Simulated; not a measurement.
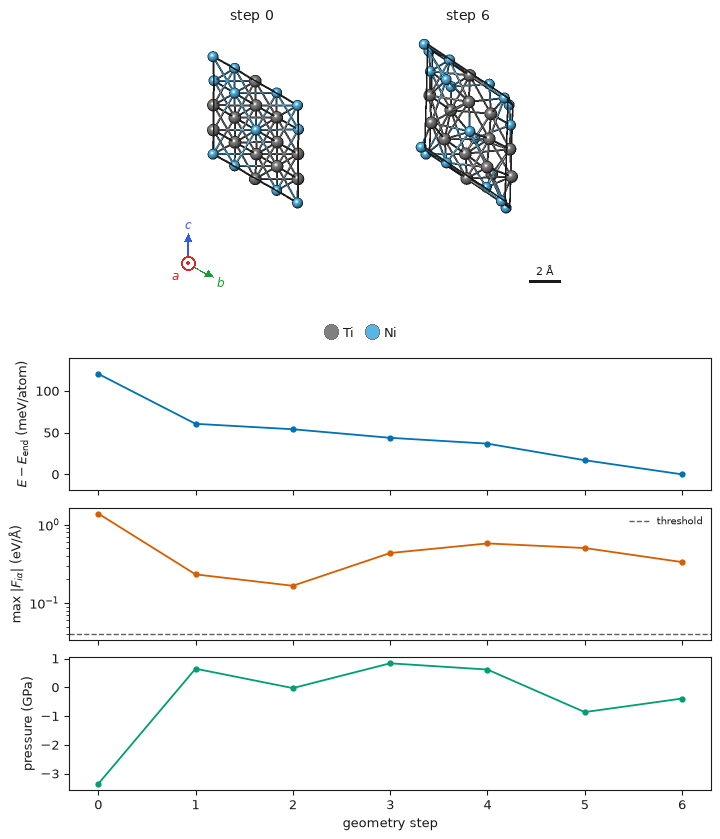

First and last geometry of a relaxation of a crystal of Ti$_{5}$Ni$_{3}$ (a generated structure, set up in P1) (coarse preliminary run), with the history of the run. Style: ball-and-stick. Shown: the cell of the calculation, along the a axis.

Case: elements placed on the fcc lattice at random.

All numbers below come from DFT PBE, scalar-relativistic, plane waves, PAW.

Input
```yaml
crystal:
  lattice:
    - [-3.91160252, 3.91160252, -3.91160252]
    - [3.91160252, 3.91160252, 3.91160252]
    - [3.91160252, -3.91160252, -3.91160252]
  atoms:
    - { symbol: Ti, position: [0.4984267338, 0.9980201048, 0.5028572046] }
    - { symbol: Ti, position: [0.7506913115, 0.500828094, 0.750726009] }
    - { symbol: Ti, position: [0.2503371641, 0.251947918, 0.5021053047] }
    - { symbol: Ti, position: [0.4953026406, 0.7474265588, 0.7520500382] }
    - { symbol: Ti, position: [0.754654183, 0.9979322271, 0.2467500252] }
    - { symbol: Ti, position: [0.5015558835, 0.2538311212, 0.2495809882] }
    - { symbol: Ti, position: [0.7521370481, 0.7516699122, 0.5004786021] }
    - { symbol: Ti, position: [0.258205283, 0.5076368049, 0.2555272819] }
    - { symbol: Ti, position: [0.0059418776, 0.7510052847, 0.2524474388] }
    - { symbol: Ti, position: [0.4934325824, 0.4933096199, 0.9956170513] }
    - { symbol: Ni, position: [0.2522291476, 0.0049698312, 0.7567521823], spin: 2.0 }
    - { symbol: Ni, position: [0.9972925132, 0.2487056258, 0.7515071492], spin: 2.0 }
    - { symbol: Ni, position: [0.0006660958, 0.5028477701, 0.4997925966], spin: 2.0 }
    - { symbol: Ni, position: [0.9944925609, 0.9936277966, 0.9976809254], spin: 2.0 }
    - { symbol: Ni, position: [0.7493608458, 0.2489320208, 0.0061615105], spin: 2.0 }
    - { symbol: Ni, position: [0.2507862341, 0.7470891464, 0.0030647486], spin: 2.0 }
  symmetry: { detect: false }
basis:
  ecutwfc: 420
kpoints:
  mp_grid: { grid: [3, 3, 3], shift: [0.0, 0.0, 0.0] }
hamiltonian:
  xc: pbe
scf:
  occupations: { method: gaussian, width: 0.1 }
  lower_state_search: "off"
output:
  forces: true
  stress: true
  eigenvalues: true
  populations: true
magnetization:
  spin_polarized: true
relax:
  adjacent_minimum: "off"
  f_tol: 0.04
  max_steps: 50
  cell: { stress_tol: 0.3 }
```

Run as
```bash
dft run input.yaml --threads 4 --pin off --max-ram 9216MiB --backend cpu --events-out ev --progress --plain --runs-dir out
```

Question: Read the history and describe the run.

Answer: The run was cut off at its time limit before the relaxation converged, so the last structure is only a point on the way. The energy falls by 121 meV per atom in 6 geometry steps. The largest force component goes from 1.4 to 0.33 eV/Å. The pressure goes from −3.36 to −0.39 GPa. Ti2 moves most relative to the cell: 0.71 Å roughly along [2 0 −1]. Largest moves by element: Ti 0.71 Å, Ni 0.60 Å. The drawn cell changes as follows: a 6.775 → 6.598 Å (−2.6 %), b 6.775 → 6.856 Å (+1.2 %), c 6.775 → 6.974 Å (+2.9 %), α 109.5° → 112.1°, β 109.5° → 100.8°, γ 109.5° → 117.3°; the volume changes by −2.3 %. Near-neighbour distances that change, for instance: Ti2–Ni11 3.910 → 2.846 Å, Ti2–Ti4 2.777 → 3.743 Å, Ni12–Ni13 2.798 → 3.731 Å, Ni13–Ni16 2.784 → 3.696 Å. New bonds form, among them: Ti2–Ni11 (3.91 → 2.85 Å), Ti2–Ti5 (3.95 → 3.20 Å), Ti5–Ti8 (3.93 → 3.17 Å), Ti6–Ti9 (3.92 → 3.02 Å). Bonds break, among them: Ti2–Ti4 (2.78 → 3.74 Å). The space group stays P1 (No. 1). The program noted that the starting moments weren't kept.

The PBE cell relaxation behind this (16 atoms in its input) was stopped at its time limit after 12 min of wall time on 4 threads of Arm Neoverse V2, with a peak memory of 1.5 GiB. The host was shared, so the time is rough. The program was a development build.
